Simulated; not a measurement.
CHF$_{3}$Si$_{2}$ (charge +1, doublet)

Input

```
basis:
  gaussian: {orbitals: def2-TZVPD}
crystal:
  periodic: [false, false, false]
  atoms:
    - {symbol: C, position_ang: [1.196507, 0.726840, 1.087209]}
    - {symbol: F, position_ang: [-1.730693, 0.440838, 1.101564]}
    - {symbol: F, position_ang: [-0.213246, 1.756884, -0.612034]}
    - {symbol: F, position_ang: [-0.425544, -0.869790, -0.775611]}
    - {symbol: Si, position_ang: [-0.395275, 0.293139, 0.283333]}
    - {symbol: Si, position_ang: [1.534398, 2.349969, 0.189052]}
    - {symbol: H, position_ang: [1.772732, 0.197640, 1.857138]}
total_charge: 1
magnetization: {spin_polarized: true, initial_magnetization: 1}
hamiltonian: {xc: {name: PBE0}}
output: {forces: true, orbitals: {seedname: orbitals}}
```

Launched as:

```sh
dft run input.yaml --threads 2 --pin off --max-ram 4350MiB --events-out events.jsonl --progress --plain --runs-dir runs
```

Geometry: PBE0-D3(BJ)/def2-SVP.

These are results of an electronic-structure code, isolated molecule in a Gaussian basis; Kohn-Sham density functional theory, functional PBE0, not measurements.

> What will maps of the electron density, electron localisation function and spin density show?

C–Si (1.84 Å): the density is about 1 e/Å³ at the midpoint; the ELF peaks at about 0.95 between the atoms: localised, covalent bonding.
C–H (1.10 Å): ρ at the midpoint is about 2 e/Å³; the ELF climbs to about 1 towards the hydrogen, as it does in any bond to H (an ordinary covalent bond to hydrogen).
Si–F (1.73 Å): ρ at the midpoint is about 0.88 e/Å³; the ELF peaks at about 0.85 in the valence shell of F, 0.6 Å from its nucleus, and is about 0.60 at the midpoint.
C–Si (1.89 Å): ρ is about 0.95 e/Å³ halfway; the ELF peaks at about 0.95 between the atoms: a covalent bond.
The unpaired spin (1 electron) lies mostly on C1 (about 0.6), Si6 (about 0.2) and Si5 (about 0.1), in electrons by Hirshfeld's partition.

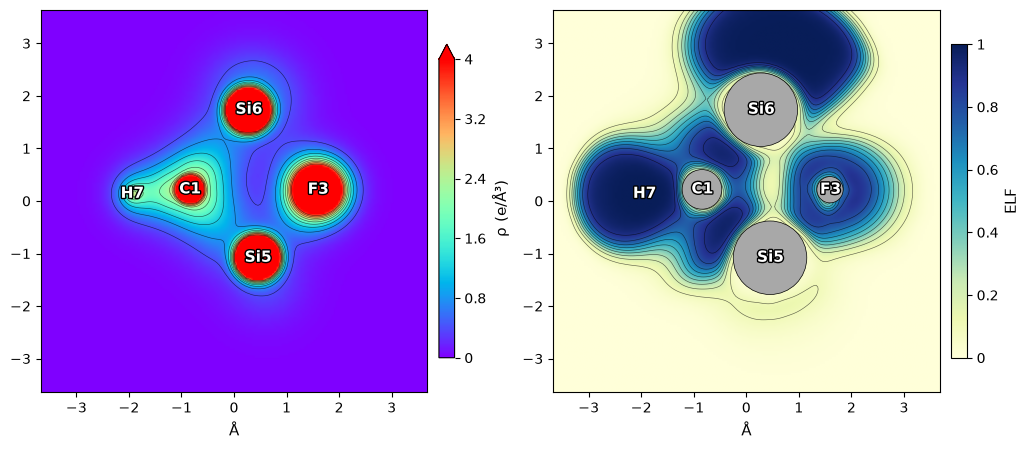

Computed electron density and electron localisation function on the plane of atoms Si6, C1 and H7, in this order. Grey discs cover the atomic cores in the ELF map. 

Run time: the run behind this (7 atoms in its input) took 29 s of wall time on 2 threads of Intel Xeon Platinum 8259CL (Skylake/Cascade Lake). The host was shared with other jobs. The program was a development build.
